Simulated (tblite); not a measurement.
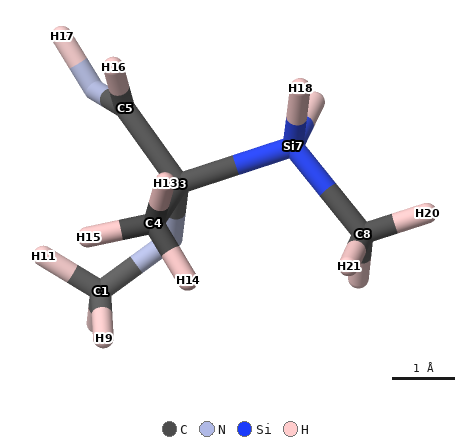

Fig. 1: The input geometry (stick view, seen at a tilt; atoms are numbered from 1 in the order of the input). Bond lengths as drawn: C–C 1.53 to 1.54 Å, C–H 1.09 to 1.11 Å, C–N 1.31 to 1.50 Å, C–Si 1.86 to 1.96 Å, H–N 1.02 to 1.03 Å and H–Si 1.48 to 1.49 Å.

## Geometry relaxation of C₅H₁₄N₂Si (part 1 of 2)

The run: geometry relaxation of C₅H₁₄N₂Si. Method and program: GFN2-xTB geometry optimisation, gas phase (tblite 0.8.0).

It belongs to a series of runs on one base structure; here: H on C replaced by CH=NH.

## The program's output
```
step      E/eV     max force
  0    -690.00845    2.900
  1    -690.14225    2.111
  2    -690.19352    0.482
  3    -690.21647    0.439
  4    -690.24362    0.533
  5    -690.25760    0.408
  6    -690.27096    0.173
  7    -690.27653    0.155
  8    -690.28073    0.134
  9    -690.28327    0.108
 10    -690.28525    0.091
 11    -690.28674    0.079
 12    -690.28825    0.094
 13    -690.28988    0.098
 14    -690.29165    0.107
 15    -690.29341    0.106
 16    -690.29497    0.098
 17    -690.29626    0.097
 18    -690.29737    0.069
 19    -690.29834    0.068
 20    -690.29921    0.073
 21    -690.30011    0.090
 22    -690.30107    0.077
 23    -690.30195    0.056
 24    -690.30261    0.049
 25    -690.30309    0.066
 26    -690.30362    0.066
 27    -690.30432    0.073
 28    -690.30508    0.073
 29    -690.30573    0.046
 30    -690.30625    0.046
 31    -690.30673    0.052
 32    -690.30715    0.049
 33    -690.30743    0.036
 34    -690.30760    0.032
 35    -690.30773    0.028
 36    -690.30789    0.030
 37    -690.30808    0.035
 38    -690.30827    0.030
 39    -690.30847    0.036
 40    -690.30872    0.045
 41    -690.30903    0.043
 42    -690.30935    0.040
 43    -690.30965    0.033
 44    -690.30991    0.033
 45    -690.31017    0.042
 46    -690.31039    0.038
 47    -690.31053    0.022
 48    -690.31062    0.024
 49    -690.31070    0.022
 50    -690.31079    0.028
 51    -690.31089    0.028
 52    -690.31097    0.022
 53    -690.31105    0.022
 54    -690.31115    0.023
 55    -690.31126    0.027
 56    -690.31135    0.021
 57    -690.31142    0.014
 58    -690.31146    0.016
 59    -690.31152    0.017
 60    -690.31159    0.022
 61    -690.31168    0.027
 62    -690.31178    0.024
 63    -690.31189    0.026
 64    -690.31203    0.028
 65    -690.31218    0.032
 66    -690.31234    0.033
 67    -690.31248    0.030
 68    -690.31260    0.026
 69    -690.31271    0.026
 70    -690.31283    0.031
 71    -690.31294    0.033
 72    -690.31304    0.022
 73    -690.31313    0.024
 74    -690.31321    0.026
 75    -690.31328    0.032
 76    -690.31335    0.022
 77    -690.31342    0.014
 78    -690.31345    0.015
 79    -690.31348    0.012
 80    -690.31349    0.010
 81    -690.31351    0.010
```

## Trajectory as extended XYZ (Å, eV, eV/Å), 10 of the 82 frames kept, from step=0 to step=81
```
22
Properties=species:S:1:pos:R:3:forces:R:3 step=0 energy=-690.00845
C    -1.9095   -1.0237   -1.0506   -0.3910   0.0110  -0.0500
N    -0.5822   -0.4432   -1.1065    0.4430   0.0050   0.9890
C    -0.1640    0.2874    0.1363   -0.8910   1.3010  -0.7930
C    -0.5917   -0.3799    1.4431    0.0480  -0.3710   0.5550
C    -0.7707    1.7074    0.1002   -0.4130   0.1640  -1.7070
N    -1.2910    2.2163   -0.9851    1.0740  -0.6960   2.6020
Si    1.7889    0.4740    0.0396   -0.6000   0.9900  -0.0540
C     2.6114   -1.1886    0.0752    0.2040  -1.0260  -0.0880
H    -1.9669   -1.8579   -0.3422    0.1740   0.2320  -0.0360
H    -2.1721   -1.4265   -2.0315    0.1820   0.0550  -0.0130
H    -2.6831   -0.2799   -0.7961    0.0300  -0.1250   0.0790
H    -0.5877    0.2513   -1.8489    0.0900   0.0350   0.0830
H    -0.1807    0.1394    2.3309   -0.0110  -0.1050  -0.6080
H    -0.2416   -1.4275    1.4984   -0.1800   0.5240  -0.1760
H    -1.6827   -0.3743    1.5832    0.2980  -0.0510  -0.2300
H    -0.7215    2.3096    1.0322    0.1300  -0.5300  -0.2600
H    -1.6096    3.1763   -0.7904    0.0360  -0.3930  -0.4290
H     2.2211    1.2592    1.2258   -0.1010  -0.0760  -0.1470
H     2.1808    1.2260   -1.1730   -0.1670  -0.1200   0.1800
H     3.6994   -1.0917    0.0439   -0.2680  -0.0540   0.0140
H     2.3449   -1.7384    0.9845    0.1550   0.0610  -0.2600
H     2.2979   -1.7960   -0.7861    0.1570   0.1680   0.3480
22
Properties=species:S:1:pos:R:3:forces:R:3 step=9 energy=-690.28327
C    -1.9127   -1.0120   -1.0394    0.0670   0.0060  -0.0130
N    -0.5735   -0.4401   -1.0562    0.0170   0.0510   0.0230
C    -0.2012    0.3302    0.1319   -0.0250   0.0180   0.0470
C    -0.5949   -0.3667    1.4361    0.0400   0.0150  -0.0720
C    -0.7671    1.7049    0.1187    0.0550   0.0100   0.0300
N    -1.2633    2.1928   -0.9318    0.0380  -0.0190   0.0750
Si    1.7381    0.4937    0.0403   -0.0280  -0.0040   0.0070
C     2.5822   -1.2020    0.0745   -0.0260   0.0120   0.0030
H    -1.9464   -1.8400   -0.3310   -0.0120   0.0080  -0.0130
H    -2.1197   -1.4048   -2.0334   -0.0130  -0.0200  -0.0040
H    -2.6988   -0.2885   -0.7828    0.0430  -0.0110  -0.0090
H    -0.5401    0.2283   -1.8236    0.0400  -0.0470  -0.0130
H    -0.1543    0.1640    2.2788   -0.0450  -0.0610   0.0100
H    -0.2320   -1.3904    1.4324    0.0070  -0.0120   0.0310
H    -1.6788   -0.3795    1.5584    0.0790   0.0030   0.0410
H    -0.6707    2.2362    1.0816   -0.0260   0.0090  -0.1040
H    -1.6029    3.1478   -0.8588    0.0160   0.0240  -0.0040
H     2.1895    1.2650    1.2124   -0.0340   0.0290   0.0120
H     2.1291    1.2242   -1.1673   -0.0900   0.0070  -0.0330
H     3.6595   -1.0776    0.0413    0.0100   0.0390  -0.0150
H     2.3521   -1.7575    0.9767   -0.0470  -0.0290   0.0350
H     2.2955   -1.8085   -0.7763   -0.0650  -0.0310  -0.0340
22
Properties=species:S:1:pos:R:3:forces:R:3 step=18 energy=-690.29737
C    -1.8906   -1.0118   -1.0456    0.0230   0.0000   0.0070
N    -0.5504   -0.4442   -1.0449   -0.0200   0.0250   0.0420
C    -0.2039    0.3355    0.1452    0.0110  -0.0400   0.0370
C    -0.5828   -0.3757    1.4438   -0.0140  -0.0030  -0.0150
C    -0.7609    1.7107    0.1257   -0.0040  -0.0300  -0.0100
N    -1.2453    2.1958   -0.9318   -0.0110  -0.0010   0.0400
Si    1.7224    0.5027    0.0428   -0.0280  -0.0070  -0.0040
C     2.5496   -1.1999    0.0731    0.0130  -0.0060  -0.0030
H    -1.9343   -1.8367   -0.3342   -0.0140  -0.0020  -0.0030
H    -2.0983   -1.4096   -2.0380    0.0210   0.0130   0.0030
H    -2.6714   -0.2819   -0.7924    0.0140  -0.0150  -0.0290
H    -0.4907    0.2040   -1.8273    0.0100  -0.0030   0.0360
H    -0.1442    0.1393    2.2975   -0.0200  -0.0120  -0.0360
H    -0.2164   -1.3993    1.4297   -0.0100   0.0240  -0.0070
H    -1.6642   -0.3930    1.5733    0.0100  -0.0190   0.0440
H    -0.6616    2.2581    1.0776   -0.0180  -0.0450  -0.0360
H    -1.5758    3.1541   -0.8623    0.0210   0.0430  -0.0290
H     2.1601    1.2885    1.2090    0.0420   0.0260  -0.0070
H     2.0417    1.2245   -1.1891    0.0210   0.0130  -0.0220
H     3.6255   -1.0710    0.0283    0.0400  -0.0160  -0.0150
H     2.3284   -1.7609    0.9750   -0.0360   0.0320   0.0430
H     2.2526   -1.8100   -0.7727   -0.0520   0.0230  -0.0390
22
Properties=species:S:1:pos:R:3:forces:R:3 step=27 energy=-690.30432
C    -1.8749   -1.0167   -1.0512    0.0000   0.0010  -0.0060
N    -0.5329   -0.4544   -1.0280   -0.0540   0.0390   0.0310
C    -0.2107    0.3332    0.1613    0.0340  -0.0490   0.0330
C    -0.5827   -0.3870    1.4562    0.0010   0.0030   0.0130
C    -0.7685    1.7060    0.1305    0.0050  -0.0290  -0.0020
N    -1.2360    2.1968   -0.9325    0.0460   0.0000   0.0240
Si    1.7168    0.5204    0.0411   -0.0430  -0.0020  -0.0020
C     2.5276   -1.1882    0.0682   -0.0090  -0.0220   0.0000
H    -1.9403   -1.8392   -0.3380    0.0100   0.0090  -0.0180
H    -2.0632   -1.4133   -2.0478    0.0000  -0.0080   0.0080
H    -2.6560   -0.2815   -0.8151    0.0170  -0.0150  -0.0290
H    -0.4577    0.1930   -1.8092   -0.0110  -0.0140  -0.0070
H    -0.1412    0.1257    2.3091    0.0120  -0.0220  -0.0100
H    -0.2115   -1.4090    1.4280   -0.0020   0.0430   0.0170
H    -1.6620   -0.4151    1.6057    0.0160   0.0080  -0.0380
H    -0.6693    2.2517    1.0815   -0.0250   0.0030   0.0050
H    -1.5364    3.1662   -0.8725   -0.0200   0.0010  -0.0080
H     2.1794    1.3193    1.1864    0.0270   0.0340   0.0170
H     2.0083    1.2275   -1.2052    0.0260   0.0250  -0.0280
H     3.6066   -1.0939    0.0075    0.0010   0.0180  -0.0130
H     2.2985   -1.7330    0.9780   -0.0060  -0.0090   0.0280
H     2.1959   -1.7893   -0.7714   -0.0250  -0.0140  -0.0170
22
Properties=species:S:1:pos:R:3:forces:R:3 step=36 energy=-690.30789
C    -1.8687   -1.0206   -1.0572    0.0080   0.0010  -0.0030
N    -0.5283   -0.4558   -1.0168   -0.0220   0.0200   0.0020
C    -0.2065    0.3314    0.1737    0.0070  -0.0210   0.0020
C    -0.5774   -0.3914    1.4661    0.0040  -0.0010   0.0060
C    -0.7674    1.7022    0.1425   -0.0130  -0.0130  -0.0130
N    -1.2068    2.1961   -0.9307    0.0030   0.0090  -0.0020
Si    1.7181    0.5350    0.0378   -0.0260  -0.0090  -0.0010
C     2.5047   -1.1843    0.0653    0.0070  -0.0120  -0.0010
H    -1.9438   -1.8408   -0.3425    0.0010   0.0220   0.0020
H    -2.0386   -1.4242   -2.0547    0.0120  -0.0060   0.0110
H    -2.6575   -0.2864   -0.8439    0.0260  -0.0150   0.0040
H    -0.4472    0.1886   -1.7994    0.0050   0.0110  -0.0050
H    -0.1360    0.1159    2.3219   -0.0070   0.0070  -0.0080
H    -0.2063   -1.4127    1.4392   -0.0040   0.0160  -0.0080
H    -1.6577   -0.4186    1.6066    0.0160   0.0020   0.0000
H    -0.6974    2.2433    1.0986   -0.0170  -0.0040   0.0070
H    -1.5195    3.1618   -0.8775   -0.0030   0.0100   0.0060
H     2.2037    1.3485    1.1649   -0.0050   0.0020   0.0130
H     2.0070    1.2367   -1.2141    0.0010   0.0030  -0.0110
H     3.5832   -1.1015   -0.0156    0.0090  -0.0110  -0.0110
H     2.2837   -1.7190    0.9837    0.0080  -0.0020   0.0040
H     2.1483   -1.7846   -0.7656   -0.0090  -0.0090   0.0080
22
Properties=species:S:1:pos:R:3:forces:R:3 step=45 energy=-690.31017
C    -1.8541   -1.0217   -1.0615    0.0060  -0.0010   0.0070
N    -0.5187   -0.4463   -1.0207   -0.0230   0.0060   0.0090
C    -0.2048    0.3362    0.1753    0.0120  -0.0260   0.0000
C    -0.5726   -0.3881    1.4675    0.0020  -0.0070   0.0040
C    -0.7798    1.7001    0.1475    0.0180   0.0010  -0.0080
N    -1.1841    2.2096   -0.9324   -0.0080   0.0130   0.0080
Si    1.7199    0.5351    0.0329   -0.0330  -0.0080   0.0070
C     2.4940   -1.1923    0.0625   -0.0020   0.0040  -0.0010
H    -1.9311   -1.8254   -0.3287    0.0150   0.0020  -0.0130
H    -2.0096   -1.4486   -2.0521   -0.0110   0.0140   0.0260
H    -2.6494   -0.2893   -0.8649    0.0230  -0.0180  -0.0300
H    -0.4436    0.2073   -1.7970   -0.0060  -0.0120  -0.0020
H    -0.1332    0.1239    2.3218   -0.0060  -0.0040  -0.0130
H    -0.1968   -1.4076    1.4428   -0.0060   0.0120  -0.0050
H    -1.6527   -0.4187    1.6093    0.0150  -0.0050   0.0000
H    -0.7570    2.2228    1.1153   -0.0040   0.0150   0.0140
H    -1.5127    3.1692   -0.8674   -0.0100   0.0170  -0.0150
H     2.2003    1.3549    1.1581    0.0160  -0.0110   0.0110
H     2.0043    1.2363   -1.2207    0.0020  -0.0120   0.0010
H     3.5708   -1.1246   -0.0539   -0.0100   0.0000  -0.0090
H     2.2967   -1.7115    0.9957    0.0100   0.0130  -0.0030
H     2.1038   -1.8019   -0.7468   -0.0010   0.0060   0.0130
```

Cost: the GFN2-xTB geometry optimisation behind this (22 atoms in its input) took 0.69 s of wall time on one thread of Arm Neoverse V1, with a peak memory of 0.18 GiB. The host was shared with other jobs, which can slow a run.
